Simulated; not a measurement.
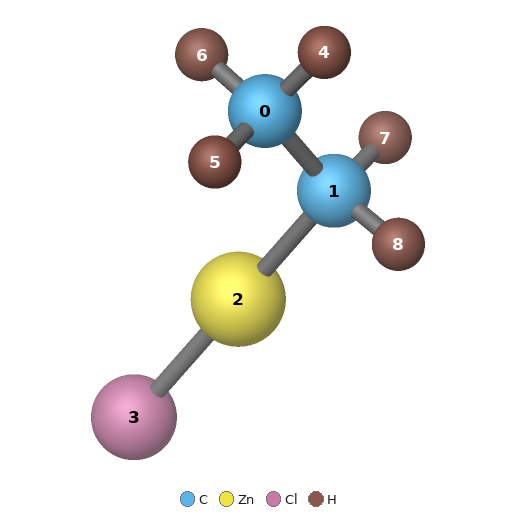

The picture shows the input geometry. Atoms are numbered from 0, in the order of the input.

Input file:

```yaml
crystal:
  periodic: [false, false, false]
  atoms:
    - {symbol: C, position_ang: [0.432401, 1.099854, -0.044689]}
    - {symbol: C, position_ang: [-0.618432, 0.002736, -0.191135]}
    - {symbol: Zn, position_ang: [-0.014845, -1.783847, 0.263437]}
    - {symbol: Cl, position_ang: [0.644908, -3.727848, 0.758422]}
    - {symbol: H, position_ang: [0.023222, 2.078062, -0.317616]}
    - {symbol: H, position_ang: [1.300119, 0.925154, -0.685258]}
    - {symbol: H, position_ang: [0.800684, 1.181062, 0.980764]}
    - {symbol: H, position_ang: [-1.487954, 0.216405, 0.438120]}
    - {symbol: H, position_ang: [-0.991602, -0.037776, -1.219144]}
basis:
  gaussian: {orbitals: "6-31G*"}
hamiltonian: {xc: {name: revPBE}, dispersion: d4}
md: {timestep: 0.5 fs, n_steps: 50, ensemble: nvt_langevin, temperature: 1500, initial_velocities: maxwell_boltzmann, friction: 0.01, seed: 371}
```

Command:

```sh
dft run in.yaml --threads 4 --pin off --events-out ev --progress --plain --max-ram 10444MiB
```

Output (its end):

```
mean field -63083.48960643 eV, -2318.2754835111 hartree, gradient 2.9e-5 eV, S^2 0.000000; 1 other end points of the search recorded, 0 dependent functions left out
the calculation of the forces begins
reference -63083.48965674 eV, -2318.2754853601 hartree; 32, 32 occupied and 63, 63 virtual orbitals, 1167 factors
md step    50: t =    25.00 fs  T =  1547.4 K  F+E_penalty+E_count = -63083.95196970 eV  E_kin = 1.800117 eV  (29 SCF iters, 3 dispersion substeps)
Total energy: -63083.95202001 eV, -2318.2924768969 hartree
Atom 0 at     0.343944     1.337363    -0.202397 Å, force    -0.977293    -1.499947     0.388300 eV/Å
Atom 1 at    -0.627677     0.074873     0.170926 Å, force     2.433819     0.115911     0.181797 eV/Å
Atom 2 at    -0.120795    -1.800501     0.365946 Å, force     0.773887     0.583105    -0.356798 eV/Å
Atom 3 at     0.767508    -3.741339     0.501727 Å, force    -0.206121     0.073520     0.043030 eV/Å
Atom 4 at    -0.343231     2.173218    -0.326465 Å, force    -0.311099     0.574434     0.281210 eV/Å
Atom 5 at     0.817141     1.280087    -1.203254 Å, force     0.301176    -0.478487     0.405734 eV/Å
Atom 6 at     1.056524     1.580250     0.618879 Å, force    -0.109187    -0.217448    -0.512152 eV/Å
Atom 7 at    -1.027600     0.229816     1.171238 Å, force    -0.600959     0.594612     0.286804 eV/Å
Atom 8 at    -1.395681     0.029374    -0.563893 Å, force    -1.304223     0.254300    -0.717925 eV/Å
Dipole moment:    -0.340440     0.591657    -0.024009 e Å
```

Self-consistency was reached.

The calculation behind this (9 atoms in its input) took 43 s (wall time) on 4 threads of Arm Neoverse V2. The host was shared, so the time is rough. The program was a development build.
